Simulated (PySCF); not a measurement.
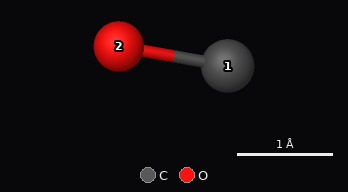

This is the input geometry for a relaxation of CO. Style: ball-and-stick. Shown from a free direction.

The start comes from GFN2-xTB. Its atoms were then displaced at random by about 0.03 Å.

The calculation used PySCF, PBE0-D3(BJ)/def2-SVP geometry optimisation, gas phase.

```xyz
2

C     0.6275   -0.0827    0.0071
O    -0.5778   -0.0050   -0.0294
```

> Predict the outcome.

The largest moves after the best rigid fit, 0.040 Å, are those of C1 and O2. By element the largest moves are O 0.040 Å, C 0.040 Å. Near-neighbour distances that change, for instance: C1–O2 1.208 → 1.128 Å. Over 3 geometry steps the energy falls by 0.351 eV. Cost: 0.55 s on 1 thread of AMD EPYC 9B45, with other jobs on the host.

Final geometry:

```xyz
2

C     0.5875   -0.0801    0.0059
O    -0.5378   -0.0076   -0.0281
```
